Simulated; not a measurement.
# Infrared and Raman spectrum of TlCl from first principles

TlCl in the hexagonal space group P6₃/mmc, a = 4.348 Å and c = 7.724 Å. Zone-centre modes computed with PBEsol by linear response (a plane-wave cutoff of 420 eV and 6 × 6 × 4 k-points), at the computed lattice constants. Each line is drawn with a width of 6 cm⁻¹, chosen for the plot; the lines are those of transverse modes, and the longitudinal ones of polar modes lie higher.

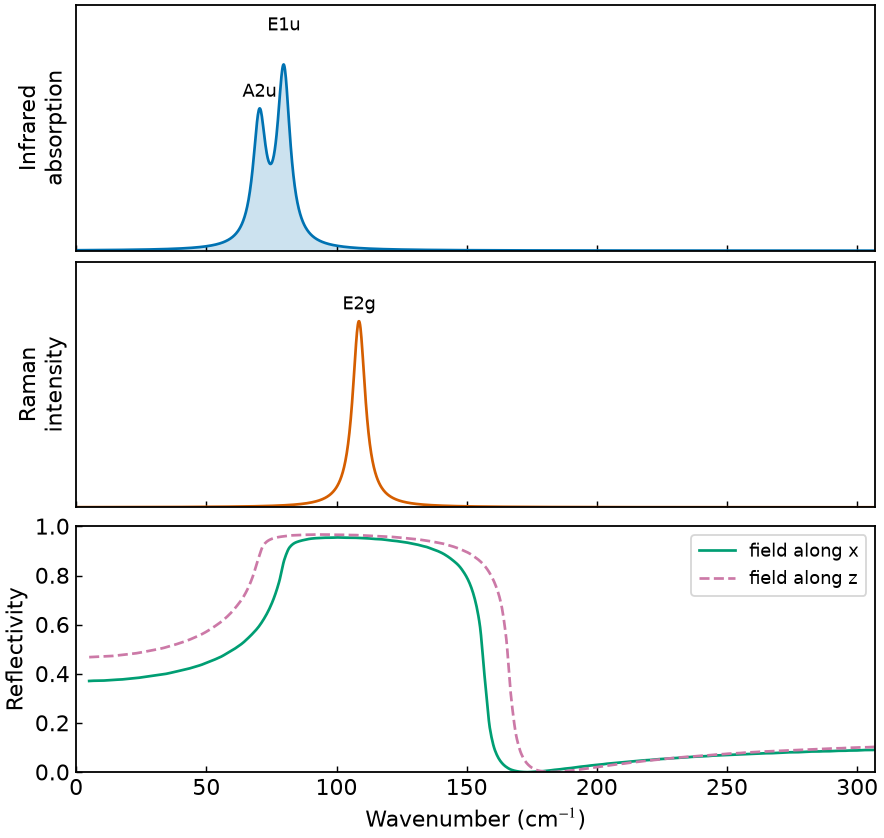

The primitive cell has four atoms, so there are 9 optical modes at the zone centre; they fall on six frequencies. In the infrared spectrum the E1u mode at 79.7 cm⁻¹ is the strongest. Only the E2g mode at 108.6 cm⁻¹ shows in the Raman spectrum. No mode appears in both spectra, as must be in a crystal with inversion symmetry. The modes at 27, 73 and 161 cm⁻¹ have next to no strength in either spectrum. With the field along x more than 80 % of the light is reflected from about 80 to 150 cm⁻¹: the reststrahlen band. The reflectivity treats each mode as an oscillator whose damping is assumed to be 2 % of its frequency. Away from the zone centre this structure has imaginary frequencies with PBEsol, so it isn't stable at this level.

This is a hypothetical crystal: its structure was drawn up for calculations, not measured.

Run time: 3.3 min on 4 threads of Intel Xeon Platinum 8488C (Sapphire Rapids), shared host (DFPT phonons and Raman tensors, PBEsol, TlCl, 4 atoms, k-mesh 6×6×4, cutoff 420 eV).
